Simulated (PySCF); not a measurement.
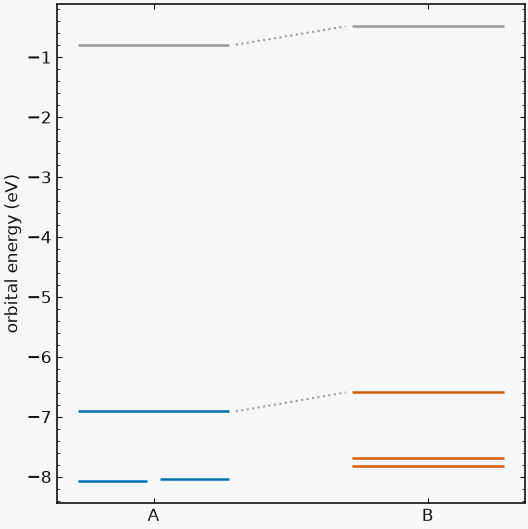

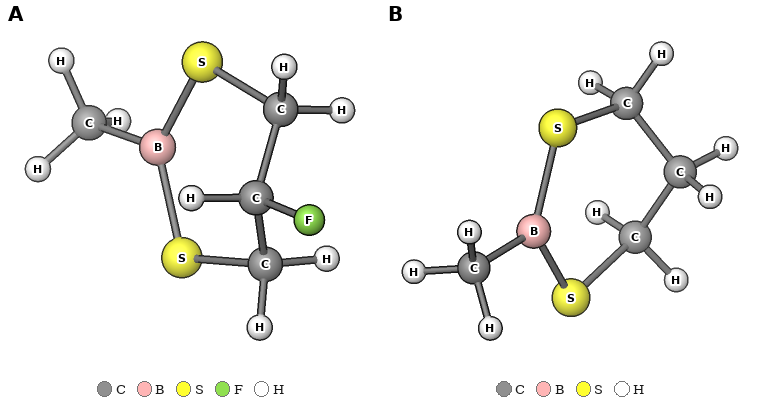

Related molecules: A is C₄H₈BFS₂, SMILES CB1SCC(F)CS1; B is C₄H₉BS₂, SMILES CB1SCCCS1. Frontier orbital energies, B3LYP/def2-SVPD, PySCF 2.14.0, at a GFN2-xTB geometry (no frequency check); drawn are at most three filled levels and, in grey, the LUMO with any level within 0.03 eV of it; dotted lines join the HOMOs and the LUMOs.

Q: What does the change do to the frontier levels?

A: From A to B the HOMO rises by 0.32 eV and the LUMO rises by 0.31 eV, so the separation goes from 6.12 to 6.11 eV.

Limits of at least one run: one conformer of a flexible molecule; the tight-binding geometry is rougher than a DFT one and adds to the error.

Timing: of two timed runs behind this (TDDFT B3LYP/def2-SVPD; inputs of 16 atoms), the shorter needed 76 s of wall time and the longer 1.8 min, on one thread of Arm Neoverse N1. The hosts were shared, so the times are rough.
